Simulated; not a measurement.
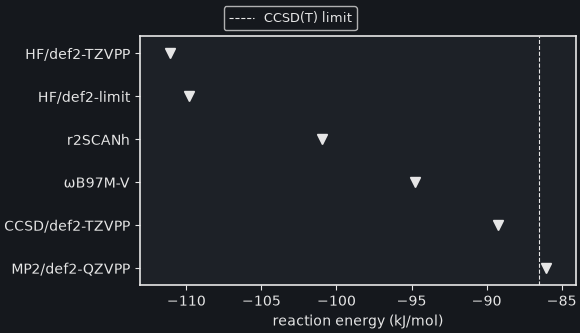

Electronic reaction energy of C₂H₉InN₂O (C[N](C)[In]([NH2])[OH]) + H₂S (S) → InNH₄SO ([NH2][In]([OH])[SH]) + C₂H₇N (CNC) (SMILES in brackets) at several levels (functionals in def2-TZVPP unless a basis is named), isolated molecules at PBE0-D4 triple-zeta geometries, minima by their frequencies, no zero-point or thermal terms. The line is frozen-core CCSD(T) at the basis limit (MP2 extrapolated from triple and quadruple zeta, plus CCSD(T) less MP2 in a smaller set). No dispersion term is added to r2SCANh. The distance of CCSD/def2-TZVPP and MP2/def2-QZVPP to the limit includes basis error. Core potentials past Kr.

Question: What range do the values span, the line included?

Answer: From −111.1 kJ/mol (HF/def2-TZVPP) to −86.1 kJ/mol (MP2/def2-QZVPP).

Question: Which level comes closest to the line (CCSD(T) limit), and which misses most?

Answer: Closest MP2/def2-QZVPP (−86.1 kJ/mol), against −86.5 kJ/mol; farthest HF/def2-TZVPP (−111.1 kJ/mol).

Caveats: outer-core shells are correlated without core-valence functions, which makes the correlated values less sure; spin-orbit coupling is left out, and with In it can shift these values; one conformer of each flexible molecule.
